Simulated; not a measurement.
# Single-point calculation of C₂H₇GeN

- system: C₂H₇GeN, multiplicity 2, SMILES C=C[NH][GeH3]
- method: UKS B97/def2-mTZVP

The geometry comes from this level: PBE0-D4/def2-TZVP.

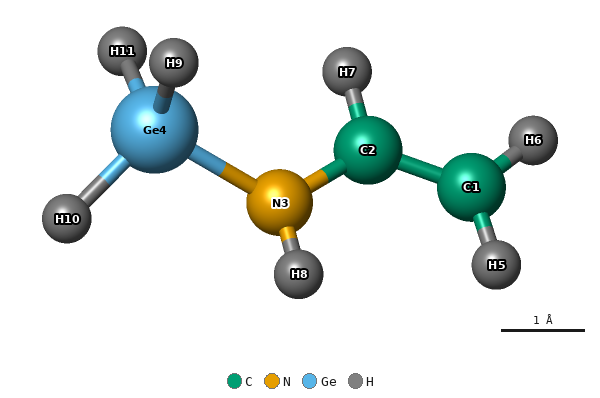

**Figure 1.** The structure (ball-and-stick view, seen at a tilt; atoms are numbered from 1 in the order of the input). Sticks mark near contacts.

**Input**
```yaml
crystal:
  periodic: [false, false, false]
  atoms:
    - {symbol: C, position_ang: [-0.380305, 2.115200, -0.322899]}
    - {symbol: C, position_ang: [-0.448420, 0.852879, 0.102978]}
    - {symbol: N, position_ang: [0.069636, -0.261173, -0.522043]}
    - {symbol: Ge, position_ang: [0.426041, -1.839032, 0.355894]}
    - {symbol: H, position_ang: [0.146791, 2.387856, -1.231006]}
    - {symbol: H, position_ang: [-0.870298, 2.902867, 0.231403]}
    - {symbol: H, position_ang: [-0.987128, 0.629621, 1.021950]}
    - {symbol: H, position_ang: [0.594176, -0.061985, -1.360704]}
    - {symbol: H, position_ang: [1.686147, -1.746427, 1.241563]}
    - {symbol: H, position_ang: [0.626776, -2.903801, -0.730150]}
    - {symbol: H, position_ang: [-0.798115, -2.132903, 1.233815]}
basis:
  gaussian: {orbitals: def2-mTZVP}
magnetization: {spin_polarized: true, initial_magnetization: 1}
hamiltonian: {xc: {name: B97}}
output: {forces: true}
```

Run on 4 threads of AMD EPYC, 15 GiB of memory available, shared host.

Run as:
```bash
dft run in.yaml --threads 4 --pin off --events-out ev --progress --plain --max-ram 10444MiB
```

**Output**
```
Error: a molecule whose nuclei and cores have a total charge of 58 cannot have a net charge of 0 together with 1 unpaired electrons
```

**What the run reported**

```json
{"quantity": "outcome", "value": "refused by the program"}
```

**What went wrong**

This input holds a deliberate fault: the charge and multiplicity don't fit the number of electrons. The program refused the input: “a molecule whose nuclei and cores have a total charge of 58 cannot have a net charge of 0 together with 1 unpaired electrons”

Timing: the run behind this (11 atoms in its input) lasted 0.05 s of wall time on 4 threads of Arm Neoverse V1. The machine was shared, and the program was a development build.
